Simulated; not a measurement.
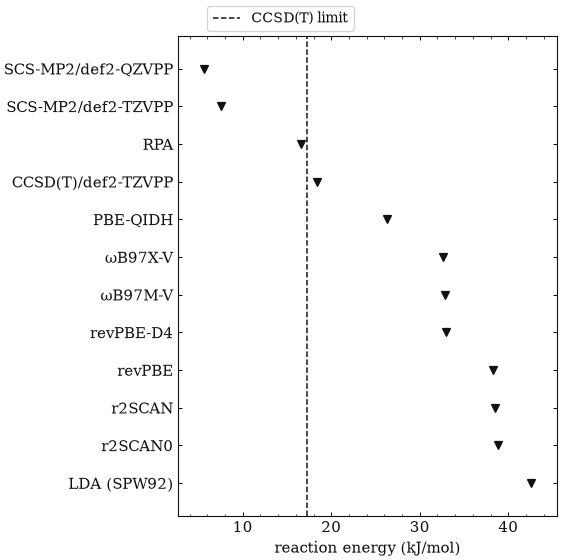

Electronic reaction energy of GeBr₂F₂ ([F][Ge]([F])([Br])[Br]) + CBr₂ClF (FC(Cl)(Br)Br) → GeBrF₃ ([F][Ge]([F])([F])[Br]) + CBr₃Cl (ClC(Br)(Br)Br) (SMILES in brackets) at several levels (functionals in def2-TZVPP unless a basis is named), isolated molecules at PBE0-D4 triple-zeta geometries, minima by their frequencies, no zero-point or thermal terms. The line is frozen-core CCSD(T) at the basis limit (MP2 extrapolated from triple and quadruple zeta, plus CCSD(T) less MP2 in a smaller set). RPA and PBE-QIDH hold a correlation term that converges slowly with the basis, so part of the distance to the limit is basis error. No dispersion term is added to PBE-QIDH, revPBE, r2SCAN and r2SCAN0. The distance of SCS-MP2/def2-QZVPP, SCS-MP2/def2-TZVPP and CCSD(T)/def2-TZVPP to the limit includes basis error.

What range do the values span, the line included?

Answer. From 5.6 kJ/mol (SCS-MP2/def2-QZVPP) to 42.6 kJ/mol (LDA (SPW92)).

Give the values.

Answer.
| level | kJ/mol | less CCSD(T) limit |
| --- | --- | --- |
| SCS-MP2/def2-QZVPP | 5.6 | −11.7 |
| SCS-MP2/def2-TZVPP | 7.5 | −9.8 |
| RPA | 16.6 | −0.7 |
| CCSD(T)/def2-TZVPP | 18.3 | 1.0 |
| PBE-QIDH | 26.3 | 9.0 |
| ωB97X-V | 32.6 | 15.3 |
| ωB97M-V | 32.9 | 15.6 |
| revPBE-D4 | 33.0 | 15.7 |
| revPBE | 38.2 | 20.9 |
| r2SCAN | 38.5 | 21.1 |
| r2SCAN0 | 38.8 | 21.5 |
| LDA (SPW92) | 42.6 | 25.3 |
| CCSD(T) limit | 17.3 | 0.0 |

Note: no scalar relativity up to krypton; outer-core shells are correlated without core-valence functions, which makes the correlated values less sure.
